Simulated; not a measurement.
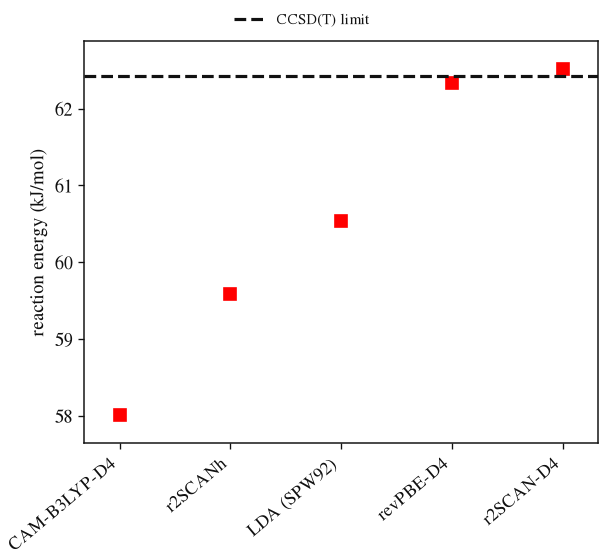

Electronic reaction energy of Si₂NH₇O (O[SiH2]N[SiH3]) + H₂ ([H][H]) → SiH₄O (O[SiH3]) + SiNH₅ (N[SiH3]) (SMILES in brackets) at several levels (functionals in def2-TZVPP unless a basis is named), isolated molecules at PBE0-D4 triple-zeta geometries, minima by their frequencies, no zero-point or thermal terms. The line is frozen-core CCSD(T) at the basis limit (MP2 extrapolated from triple and quadruple zeta, plus CCSD(T) less MP2 in a smaller set). No dispersion term is added to r2SCANh.

Which level comes closest to the line (CCSD(T) limit), and which misses most?

Closest revPBE-D4 (62.3 kJ/mol) and r2SCAN-D4 (62.5 kJ/mol), against 62.4 kJ/mol; farthest CAM-B3LYP-D4 (58.0 kJ/mol).

Give the values.

```tsv
level	kJ/mol	less CCSD(T) limit
CAM-B3LYP-D4	58.0	−4.4
r2SCANh	59.6	−2.8
LDA (SPW92)	60.5	−1.9
revPBE-D4	62.3	−0.1
r2SCAN-D4	62.5	0.1
CCSD(T) limit	62.4	0.0
```

Known limits of this run: one conformer of each flexible molecule.
